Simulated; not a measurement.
# The atoms of 61SiO₂–18Al₂O₃–16Na₂O–5SnO₂ (mol %) glass

A 61SiO₂–18Al₂O₃–16Na₂O–5SnO₂ (mol %) glass at 2.55 g/cm³. 148 atoms were held at 4000 K as a melt, then quenched to 300 K at 25 K/ps, with the pair potential of Pedone and co-workers (2006). After that cell and atoms were relaxed with RPBE, which took the density from 2.74 to 2.55 g/cm³. The frame is the periodic cell; solids at its faces reach over the edge.

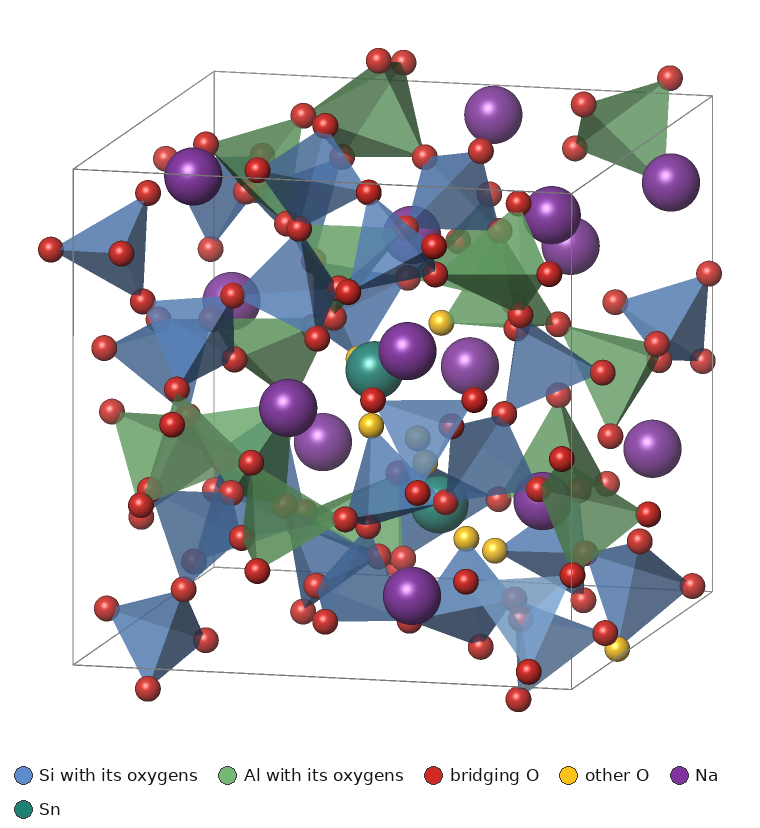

Each solid has a Si or Al atom inside and that atom's oxygens at its corners. 81 of the 89 oxygens (red) bridge: they belong to two or more such atoms. The other 8 (yellow) don't. Of the 89 pairs of neighbouring polyhedra, 87 share a corner and 2 an edge.

Values given without a source come from calculations.

Run time: 9.9 min on 4 threads of Arm Neoverse V2, shared host (cell relaxation, RPBE, Na14Al16Si27Sn2O89, 148 atoms, k-mesh 1×1×1, cutoff 420 eV).
